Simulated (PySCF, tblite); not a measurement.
# C4H12GeOSe: geometry, infrared bands and NMR shifts

Aim: predict the infrared bands and NMR shifts of C4H12GeOSe (`CC[Se]CO[CH2][GeH3]`).

Programs: tblite 0.8.0 and PySCF 2.14.0, with density-fitted response routines of our own. Each step states its level of theory. These are calculated values for one molecule in the gas phase, unless marked as measured. Atoms count from 0, in the outputs and in this text.

**1. Starting geometry**

19 atoms, charge 0, multiplicity 1; geometry from: force field or distance geometry start.

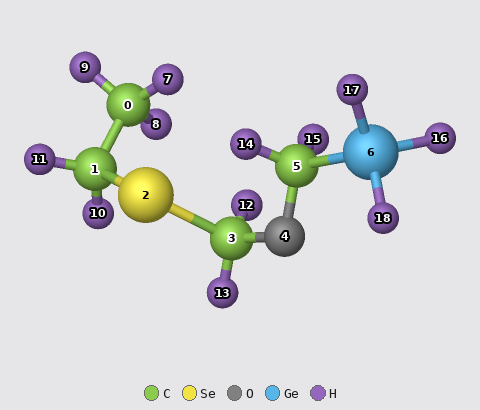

As it starts; carbon green, selenium yellow, oxygen grey, germanium blue, hydrogen purple, atoms numbered.

**2. Geometry optimisation with GFN2-xTB**

What the job is given:

```
{"job": {"kind": "relax", "xc": "GFN2-xTB", "basis": "xTB"}, "charge": 0, "multiplicity": 1}
C     -2.787900     0.660800     0.301800
C     -2.638800    -0.833800     0.493400
Se    -0.765700    -1.278300     0.971400
C      0.176600    -1.098400    -0.728900
O      1.537300    -0.880800    -0.513300
C      1.638000     0.305500     0.200500
Ge     3.487900     0.788600     0.574200
H     -1.888800     1.226200     0.636900
H     -2.907100     0.815400    -0.795400
H     -3.664300     0.970700     0.902400
H     -2.909200    -1.338500    -0.473700
H     -3.252100    -1.219700     1.337700
H     -0.279300    -0.196200    -1.198900
H     -0.008300    -1.959300    -1.406000
H      1.093000     0.131300     1.169100
H      1.186800     1.117400    -0.388500
H      3.937700     1.795900    -0.515700
H      3.593000     1.417900     1.978100
H      4.441300    -0.415500     0.477700
```

Run with:

```
$ OMP_NUM_THREADS=1 python probes_run.py task.json out
```

This one command runs all jobs of the session in turn.

The log of the run:

```text
step      E/eV     max force
  0    -647.45386    1.537
  1    -647.62456    1.202
  2    -647.76776    0.727
  3    -647.81491    0.572
  4    -647.85964    0.460
  5    -647.88126    0.370
  6    -647.90263    0.378
  7    -647.91566    0.336
  8    -647.92693    0.223
  9    -647.93615    0.250
 10    -647.94628    0.239
 11    -647.95573    0.215
 12    -647.96322    0.195
 13    -647.96970    0.214
 14    -647.97613    0.276
 15    -647.98207    0.250
 16    -647.98685    0.153
 17    -647.99021    0.110
 18    -647.99320    0.140
 19    -647.99728    0.178
 20    -648.00280    0.183
 21    -648.00846    0.144
 22    -648.01259    0.127
 23    -648.01576    0.127
 24    -648.01917    0.145
 25    -648.02341    0.155
 26    -648.02834    0.181
 27    -648.03315    0.185
 28    -648.03731    0.167
 29    -648.04073    0.153
 30    -648.04358    0.118
 31    -648.04601    0.145
 32    -648.04821    0.158
 33    -648.05042    0.129
 34    -648.05266    0.102
 35    -648.05488    0.115
 36    -648.05718    0.117
 37    -648.05970    0.124
 38    -648.06227    0.137
 39    -648.06434    0.102
 40    -648.06572    0.084
 41    -648.06685    0.080
 42    -648.06811    0.086
 43    -648.06953    0.103
 44    -648.07097    0.106
 45    -648.07253    0.120
 46    -648.07452    0.130
 47    -648.07876    0.172
 48    -648.08218    0.175
 49    -648.08721    0.152
 50    -648.09127    0.160
 51    -648.09258    0.324
 52    -648.09848    0.173
 53    -648.10223    0.128
 54    -648.10655    0.101
 55    -648.10774    0.099
 56    -648.10937    0.107
 57    -648.11118    0.115
 58    -648.11287    0.085
 59    -648.11394    0.058
 60    -648.11466    0.067
 61    -648.11542    0.068
 62    -648.11629    0.078
 63    -648.11715    0.088
 64    -648.11782    0.100
 65    -648.11854    0.062
 66    -648.11929    0.062
 67    -648.12039    0.082
 68    -648.12094    0.065
 69    -648.12157    0.055
 70    -648.12214    0.055
 71    -648.12290    0.071
 72    -648.12379    0.096
 73    -648.12487    0.089
 74    -648.12604    0.073
 75    -648.12722    0.081
 76    -648.12837    0.078
 77    -648.12949    0.112
 78    -648.13077    0.145
 79    -648.13231    0.120
 80    -648.13409    0.086
 81    -648.13533    0.084
 82    -648.13678    0.099
 83    -648.13838    0.116
 84    -648.13998    0.102
 85    -648.14120    0.116
 86    -648.14234    0.097
 87    -648.14368    0.080
 88    -648.14514    0.085
 89    -648.14686    0.081
 90    -648.14819    0.072
 91    -648.14931    0.071
 92    -648.15041    0.076
 93    -648.15138    0.069
 94    -648.15205    0.079
 95    -648.15277    0.063
 96    -648.15342    0.064
 97    -648.15415    0.068
 98    -648.15498    0.078
 99    -648.15610    0.078
100    -648.15712    0.074
101    -648.15782    0.053
102    -648.15828    0.054
103    -648.15862    0.042
104    -648.15905    0.036
105    -648.15941    0.042
106    -648.15977    0.042
107    -648.16007    0.036
108    -648.16027    0.033
109    -648.16040    0.022
110    -648.16050    0.023
111    -648.16058    0.025
112    -648.16064    0.012
113    -648.16068    0.015
114    -648.16072    0.015
115    -648.16076    0.014
116    -648.16079    0.010
117    -648.16082    0.012
118    -648.16085    0.014
119    -648.16088    0.013
120    -648.16092    0.014
121    -648.16096    0.015
122    -648.16099    0.014
123    -648.16103    0.014
124    -648.16108    0.015
125    -648.16114    0.017
126    -648.16121    0.019
127    -648.16128    0.021
128    -648.16134    0.014
129    -648.16139    0.014
130    -648.16143    0.014
131    -648.16147    0.011
132    -648.16149    0.013
133    -648.16152    0.015
134    -648.16156    0.017
135    -648.16163    0.022
136    -648.16174    0.029
137    -648.16189    0.027
138    -648.16203    0.024
139    -648.16213    0.018
140    -648.16222    0.026
141    -648.16232    0.025
142    -648.16246    0.021
143    -648.16258    0.023
144    -648.16274    0.034
145    -648.16293    0.039
146    -648.16319    0.038
147    -648.16349    0.035
148    -648.16377    0.036
149    -648.16383    0.044
150    -648.16417    0.025
151    -648.16432    0.022
152    -648.16459    0.029
153    -648.16470    0.032
154    -648.16493    0.033
155    -648.16512    0.032
156    -648.16537    0.032
157    -648.16557    0.028
158    -648.16571    0.020
159    -648.16578    0.017
160    -648.16582    0.014
161    -648.16586    0.013
162    -648.16591    0.016
163    -648.16594    0.015
164    -648.16596    0.011
165    -648.16598    0.010
```

Step by step: (not every step is listed)

| step | energy from step 0 (eV) | largest force (eV/Å) |
| --- | --- | --- |
| 0 | 0.0000 | 1.5368 |
| 1 | -0.1707 | 1.2020 |
| 2 | -0.3139 | 0.7275 |
| 3 | -0.3611 | 0.5723 |
| 4 | -0.4058 | 0.4604 |
| 5 | -0.4274 | 0.3695 |
| 6 | -0.4488 | 0.3778 |
| 7 | -0.4618 | 0.3355 |
| 8 | -0.4731 | 0.2229 |
| 23 | -0.5619 | 0.1266 |
| 38 | -0.6084 | 0.1370 |
| 53 | -0.6484 | 0.1281 |
| 68 | -0.6671 | 0.0653 |
| 83 | -0.6845 | 0.1155 |
| 98 | -0.7011 | 0.0776 |
| 113 | -0.7068 | 0.0146 |
| 128 | -0.7075 | 0.0145 |
| 143 | -0.7087 | 0.0233 |
| 158 | -0.7119 | 0.0197 |
| 160 | -0.7120 | 0.0141 |
| 161 | -0.7120 | 0.0135 |
| 162 | -0.7121 | 0.0164 |
| 163 | -0.7121 | 0.0152 |
| 164 | -0.7121 | 0.0110 |
| 165 | -0.7121 | 0.0095 |

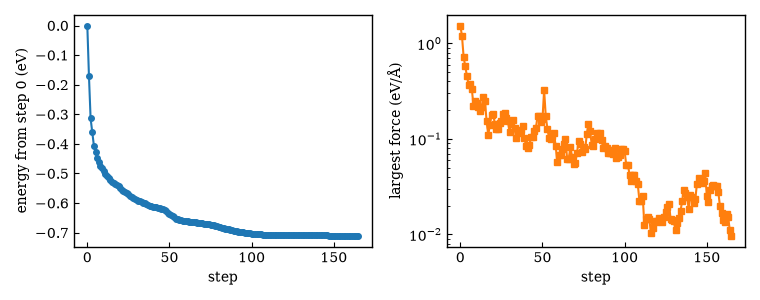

Energy and force, step by step.

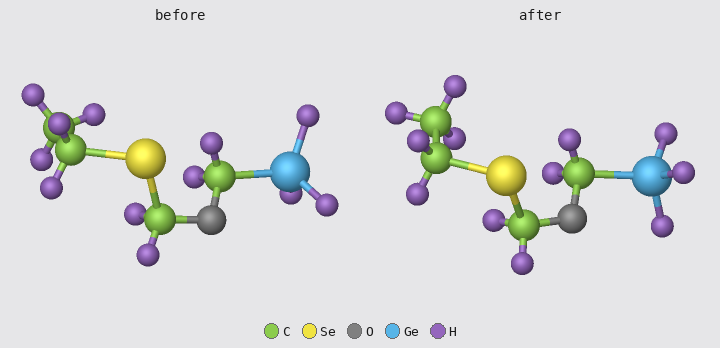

Before and after, at one scale.

Close pairs (by a distance rule), those that changed most:

| bond | before (Å) | after (Å) | change (Å) |
| --- | --- | --- | --- |
| Ge6–H16 | 1.551 | 1.489 | -0.062 |
| Se2–C3 | 1.952 | 2.012 | +0.060 |
| Ge6–H18 | 1.539 | 1.488 | -0.051 |
| Ge6–H17 | 1.542 | 1.496 | -0.046 |
| C1–H10 | 1.124 | 1.092 | -0.032 |
| O4–C5 | 1.388 | 1.416 | +0.028 |
| C5–H14 | 1.125 | 1.098 | -0.027 |
| C0–H7 | 1.114 | 1.088 | -0.026 |

The next job starts from the end point, and lists it.

**3. Infrared spectrum with GFN2-xTB**

What the job is given:

```
{"job": {"kind": "ir", "xc": "GFN2-xTB", "basis": "xTB"}, "charge": 0, "multiplicity": 1}
C     -2.588515     0.617778     0.632507
C     -2.592488    -0.869383     0.340266
Se    -0.871877    -1.761066     0.756183
C      0.164204    -1.116167    -0.843687
O      1.428209    -0.678450    -0.539145
C      1.478040     0.530078     0.196508
Ge     3.411871     0.782738     0.492746
H     -2.369547     0.799377     1.682377
H     -1.844850     1.138144     0.031334
H     -3.565814     1.039922     0.404047
H     -2.803130    -1.078513    -0.710361
H     -3.327748    -1.386720     0.956919
H     -0.459070    -0.331172    -1.293922
H      0.264575    -1.965509    -1.522168
H      0.919440     0.425546     1.136146
H      1.015403     1.346219    -0.374944
H      4.107358     0.735584    -0.823283
H      3.696073     2.096774     1.148793
H      3.928062    -0.315930     1.352552
```

The log of the run:

```text
mode    cm-1     km/mol
  1       7.1      0.45
  2      42.7      0.91
  3      77.9      1.03
  4      99.0      0.77
  5     124.0      0.44
  6     135.9      1.92
  7     162.4      1.15
  8     227.6      0.68
  9     254.2      3.43
 10     272.8      1.10
 11     376.0      7.13
 12     472.4     34.46
 13     502.2     68.94
 14     531.2     11.64
 15     548.9     16.81
 16     673.0     65.32
 17     749.6     20.33
 18     759.6    376.74
 19     795.2    118.09
 20     844.5     52.22
 21     853.3     15.23
 22     857.1     83.96
 23     984.9     65.13
 24     992.3      7.48
 25    1000.8      6.65
 26    1067.1      2.81
 27    1098.3    264.19
 28    1173.6     30.04
 29    1194.1      3.79
 30    1217.4     15.44
 31    1225.7     42.57
 32    1231.7     69.92
 33    1267.1     16.46
 34    1400.8      2.04
 35    1412.0      4.21
 36    1436.3      0.30
 37    1457.0      2.04
 38    1490.4      5.35
 39    1492.7      2.20
 40    2011.8    161.52
 41    2099.3    387.72
 42    2124.2    389.43
 43    2849.9     60.87
 44    2858.3     27.22
 45    2876.3     29.73
 46    2954.4     23.81
 47    2963.0     12.53
 48    2983.2     10.42
 49    3016.1     42.81
 50    3023.5     24.74
 51    3038.0     14.43
```

The strongest bands and the atoms that carry them (share of the mass-weighted mode):

| cm⁻¹ | km/mol | atoms |
| --- | --- | --- |
| 760 | 376.7 | H17 32 %, H16 31 %, H18 30 % |
| 795 | 118.1 | H14 28 %, H15 26 %, C5 18 %, H17 14 % |
| 857 | 84.0 | H16 32 %, H18 30 %, H13 10 % |
| 1098 | 264.2 | O4 50 %, C3 35 % |
| 1232 | 69.9 | H12 44 %, H13 24 % |
| 2012 | 161.5 | H17 65 %, H16 19 %, H18 15 % |
| 2099 | 387.7 | H16 48 %, H17 33 %, H18 17 % |
| 2124 | 389.4 | H18 66 %, H16 32 % |

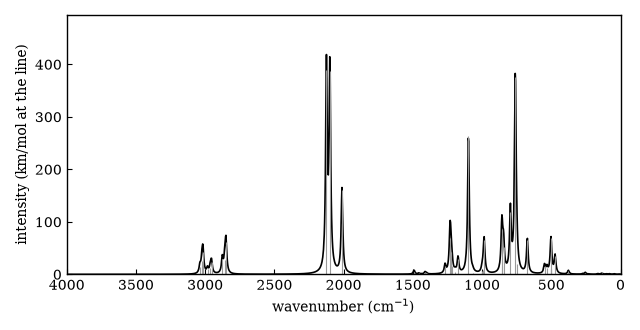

The infrared spectrum from these modes, unscaled. Lines are broadened to a width of 14 cm⁻¹ (Lorentzian).

**4. Shielding tensors: PBE0/pcSseg-1**

Settings changed since step 3:

```diff
@@ -1,2 +1,2 @@
-{"job": {"kind": "ir", "xc": "GFN2-xTB", "basis": "xTB"}, "charge": 0, "multiplicity": 1}
+{"job": {"kind": "nmr", "xc": "PBE0", "basis": "pcSseg-1"}, "charge": 0, "multiplicity": 1}
 C     -2.588515     0.617778     0.632507
```

Level: GIAO PBE0/pcSseg-1 NMR shielding, non-relativistic, gas phase.

The log of the run:

```text
coarse grid: 70312 points
cycle   1  E = -4711.9631914458  dE = -1.150e+00  |g| = 1.166e+00  |ddm| = 3.950e+00
cycle   2  E = -4711.8984599755  dE =  6.473e-02  |g| = 1.164e+00  |ddm| = 1.176e+00
cycle   3  E = -4712.0502603540  dE = -1.518e-01  |g| = 2.694e-01  |ddm| = 8.829e-01
cycle   4  E = -4712.0621537734  dE = -1.189e-02  |g| = 8.228e-02  |ddm| = 2.348e-01
cycle   5  E = -4712.0630653647  dE = -9.116e-04  |g| = 1.550e-02  |ddm| = 6.408e-02
cycle   6  E = -4712.0630989948  dE = -3.363e-05  |g| = 4.132e-03  |ddm| = 1.422e-02
cycle   7  E = -4712.0631026325  dE = -3.638e-06  |g| = 1.598e-03  |ddm| = 4.523e-03
final grid: 146616 points
cycle   8  E = -4712.0631157018  dE =  6.414e-07  |g| = 2.292e-03  |ddm| = 3.568e-03
cycle   9  E = -4712.0631138167  dE =  1.885e-06  |g| = 3.525e-03  |ddm| = 4.977e-03
cycle  10  E = -4712.0631170069  dE = -3.190e-06  |g| = 2.028e-04  |ddm| = 3.120e-03
cycle  11  E = -4712.0631170130  dE = -6.054e-09  |g| = 3.785e-05  |ddm| = 1.679e-04
cycle  12  E = -4712.0631170132  dE = -2.519e-10  |g| = 5.736e-06  |ddm| = 3.005e-05
converged SCF energy = -4712.0631170132

GIAO shielding tensors (ppm)
atom      isotropic    diamagn.    paramagn.     s11        s22        s33       span
  0 C      167.739     247.977     -80.237    145.855    170.881    186.481     40.625
  1 C      156.414     248.432     -92.018    139.991    154.005    175.246     35.255
  2 Se    1594.205    3000.968   -1406.763   1329.276   1407.408   2045.932    716.656
  3 C      100.605     245.671    -145.066     44.882    101.880    155.053    110.171
  4 O      291.673     395.309    -103.636    254.602    291.346    329.072     74.470
  5 C      128.509     250.657    -122.147     85.621    114.875    185.032     99.412
  6 Ge    1570.006    2752.963   -1182.956   1497.401   1539.556   1673.063    175.662
  7 H       30.266      30.286      -0.020     26.413     28.717     35.667      9.255
  8 H       30.176      31.951      -1.775     25.066     31.058     34.404      9.338
  9 H       30.254      27.871       2.383     24.712     27.015     39.035     14.323
 10 H       29.314      30.439      -1.125     22.691     28.311     36.942     14.252
 11 H       29.439      29.390       0.049     22.626     27.903     37.787     15.161
 12 H       27.523      32.097      -4.574     20.820     29.535     32.212     11.392
 13 H       25.421      29.749      -4.328     17.742     27.789     30.731     12.989
 14 H       26.909      31.778      -4.869     21.028     27.851     31.848     10.821
 15 H       28.711      31.997      -3.286     23.924     29.110     33.098      9.174
 16 H       28.189      28.069       0.119     21.365     23.451     39.751     18.386
 17 H       28.144      27.607       0.537     21.461     22.672     40.297     18.836
 18 H       28.254      28.239       0.015     21.273     23.939     39.551     18.278
```

Run time: 2.8 min. Hardware: 1 thread of Intel Xeon at 2.50GHz, shared host; peak memory 0.96 GiB.

The references, computed at this level on geometries of the same kind, shield at (ppm): ¹H TMS 31.72, ¹³C TMS 186.9, ¹⁷O H2O 336.1, ⁷⁷Se Me2Se 1758, ⁷³Ge GeMe4 1331. Their shielding less the atom's gives the shift. The references are single molecules in the gas phase, so shifts against H2O, NH3, PH3, H3PO4 or CFCl3 are not on the usual liquid scales and can be off by tens of ppm. Atoms listed in one row are averaged.

| atoms | environment | σ (ppm) | δ (ppm) |
| --- | --- | --- | --- |
| C3 | sp3 CH2 bonded to O and Se | 100.6 | 86.3 |
| C5 | sp3 CH2 bonded to Ge and O | 128.5 | 58.4 |
| C1 | sp3 CH2 bonded to Se | 156.4 | 30.5 |
| C0 | methyl carbon | 167.7 | 19.2 |
| H12, H13 | hydrogen on an sp3 CH2 bonded to O and Se | 26.47 | 5.25 |
| H14, H15 | hydrogen on an sp3 CH2 bonded to Ge and O | 27.81 | 3.91 |
| H16, H17, H18 | hydrogen on a germanium bonded to C | 28.20 | 3.52 |
| H10, H11 | hydrogen on an sp3 CH2 bonded to Se | 29.38 | 2.34 |
| H7, H8, H9 | hydrogen on a methyl carbon | 30.23 | 1.48 |
| Se2 | selenium bonded to 2 C | 1594 | 164 |
| O4 | ether oxygen | 291.7 | 44.4 |
| Ge6 | germanium bonded to C, 3 H | 1570 | -239 |

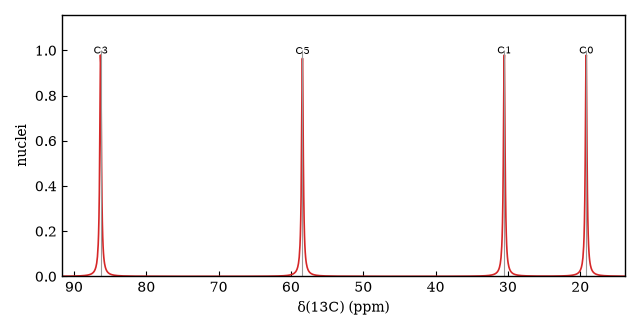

¹³C lines at the computed shifts, without couplings. Lines are broadened to a width of 0.27 ppm (Lorentzian).

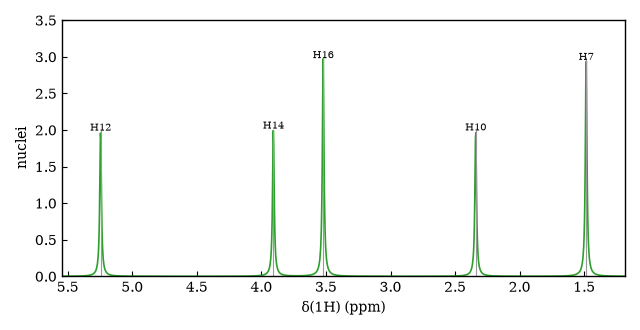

¹H lines at the computed shifts, without couplings. Lines are broadened to a width of 0.02 ppm (Lorentzian).

Charges from the same density, by scheme (e):

| atoms | Mulliken | IAO | Hirshfeld | ESP fit |
| --- | --- | --- | --- | --- |
| C0 | -0.25 | -0.42 | -0.13 | 0.13 |
| C1 | -0.34 | -0.35 | -0.08 | -0.20 |
| Se2 | -0.17 | 0.05 | 0.01 | -0.19 |
| C3 | 0.04 | -0.14 | -0.01 | -0.05 |
| O4 | -0.49 | -0.36 | -0.13 | -0.21 |
| C5 | -0.23 | -0.30 | -0.08 | -0.07 |
| Ge6 | 0.29 | 0.51 | 0.30 | 0.22 |

Hirshfeld charges:

C0 -0.13; C1 -0.08; Se2 0.01; C3 -0.01; O4 -0.13; C5 -0.08; Ge6 0.30; H7 0.04; H8 0.03; H9 0.04; H10 0.04; H11 0.04; H12 0.03; H13 0.05; H14 0.02; H15 0.03; H16 -0.07; H17 -0.07; H18 -0.07

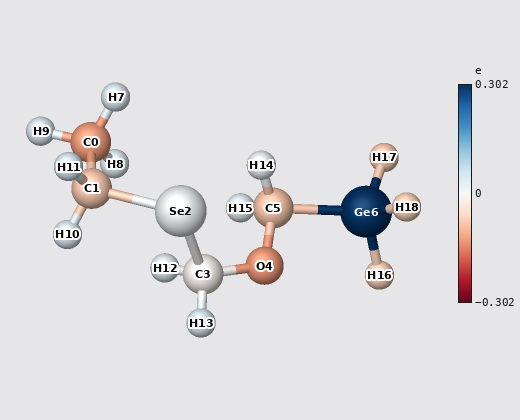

Hirshfeld charges, as colours on the atoms.

Mayer bond orders: C0–C1 1.02, C1–Se2 1.02, Se2–C3 0.96, C3–O4 0.98, O4–C5 0.86, C5–Ge6 0.90.

**5. Summary of results**

```
                                                              quantity                             value
                             strongest single infrared mode (GFN2-xTB)             2124 cm⁻¹, 389 km/mol
                                          zero-point energy (GFN2-xTB)                     90.5 kcal/mol
                                ¹³C shifts against TMS (PBE0/pcSseg-1)        86.3, 58.4, 30.5, 19.2 ppm
¹H shifts against TMS (PBE0/pcSseg-1, means over atoms taken as alike)  5.25, 3.91, 3.52, 2.34, 1.48 ppm
                             ⁷⁷Se shifts against Me2Se (PBE0/pcSseg-1)                           164 ppm
                                ¹⁷O shifts against H2O (PBE0/pcSseg-1)                          44.4 ppm
                             ⁷³Ge shifts against GeMe4 (PBE0/pcSseg-1)                          -239 ppm
```

What this shows: The optimisation took 165 steps and gained 0.712 eV; among the close pairs (by a distance rule), Ge6–H16 changed most, from 1.551 to 1.489 Å. All 51 modes are real, so the xTB geometry is a minimum. The strongest single mode, at 2124 cm⁻¹, moves mainly H18. Unscaled tight-binding wavenumbers are off by several per cent, some by more. Its intensities can rank the bands wrongly. The most deshielded carbon is C3 (sp3 CH2 bonded to O and Se), at 86.3 ppm: deshielded by the electronegative neighbour. The most deshielded hydrogen is H12, H13 (mean) (hydrogen on an sp3 CH2 bonded to O and Se), at 5.25 ppm: its carbon carries O, hence the downfield position. At PBE0/pcSseg-1: The widest tensor belongs to Se2: span 717 ppm, with a paramagnetic part of -1407 ppm. Spin-orbit coupling is left out, which matters for shieldings and couplings at and beside the heavy atoms.
